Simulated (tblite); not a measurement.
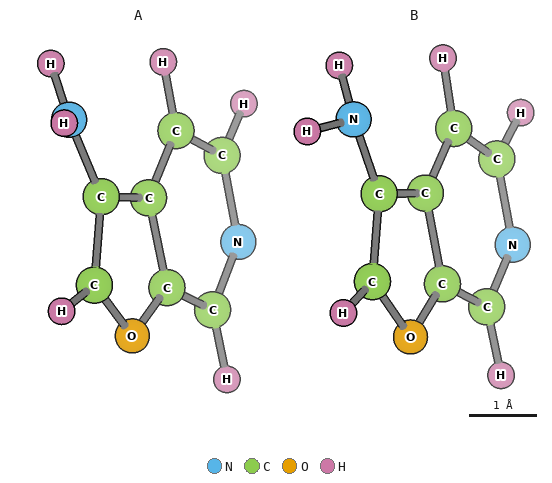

Two geometries of C7H6N2O, drawn at one scale. One is the start of a relaxation, the other its converged end. Style: ball-and-stick. Shown from a free direction.

Level of theory: GFN2-xTB geometry optimisation, gas phase in tblite. 

### Which one is relaxed?

Structure B is the relaxed one. The energy falls by 0.742 eV in 50 geometry steps. The largest move after the best rigid fit is that of an H atom, 0.55 Å. Largest moves by element: H 0.55 Å, N 0.19 Å, C 0.11 Å, O 0.04 Å. Near-neighbour distances that change, for instance: C–O 1.301 → 1.365 Å, C–C 1.383 → 1.436 Å, H–N 1.057 → 1.009 Å, C–N 1.357 → 1.315 Å. Bond angles that change, for instance: H–N–H 123.2° → 113.1°, O–C–H 123.5° → 116.4°, N–C–H 121.4° → 114.6°. Cost: 0.25 s on 1 thread of Arm Neoverse V2, on a shared host.
